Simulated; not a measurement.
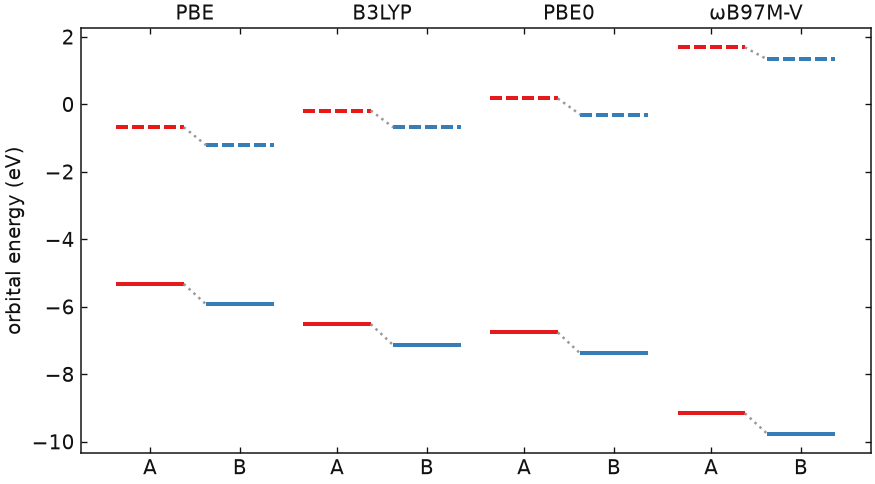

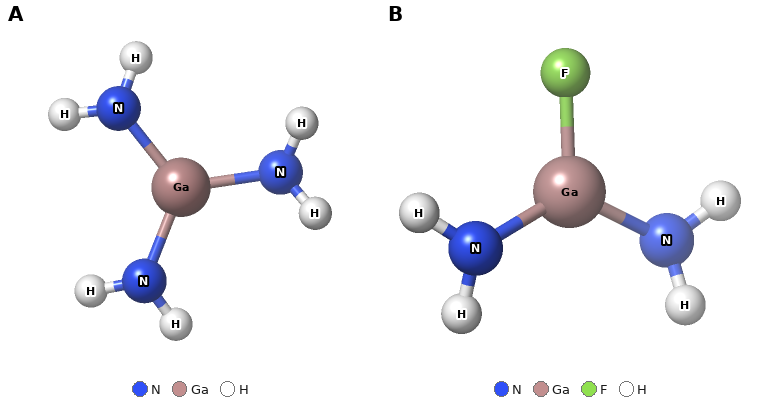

One change: A, GaN₃H₆ (SMILES [NH2][Ga]([NH2])[NH2]), becomes B, GaN₂H₄F (SMILES [NH2][Ga]([NH2])[F]). NH₂ on Ga is replaced by F. HOMO (solid) and LUMO (dashed) computed in def2-TZVPP at PBE0-D4/def2-TZVP geometries, both minima by their frequencies, gas phase. Empty levels above zero depend strongly on the basis.

**What does the change do to HOMO and LUMO?**

PBE: the HOMO falls by 0.61 eV, the LUMO falls by 0.53 eV, and the separation goes from 4.65 to 4.72 eV. B3LYP: the HOMO falls by 0.62 eV, the LUMO falls by 0.50 eV, and the separation goes from 6.33 to 6.46 eV. PBE0: the HOMO falls by 0.62 eV, the LUMO falls by 0.48 eV, and the separation goes from 6.94 to 7.08 eV. ωB97M-V: the HOMO falls by 0.61 eV, the LUMO falls by 0.36 eV, and the separation goes from 10.85 to 11.10 eV.

**Do the functionals agree on the effect?**

They agree on the direction for both levels; the HOMO shift lies between −0.62 and −0.61 eV and the LUMO shift between −0.53 and −0.36 eV, while the separations themselves differ by up to 6.4 eV between functionals.
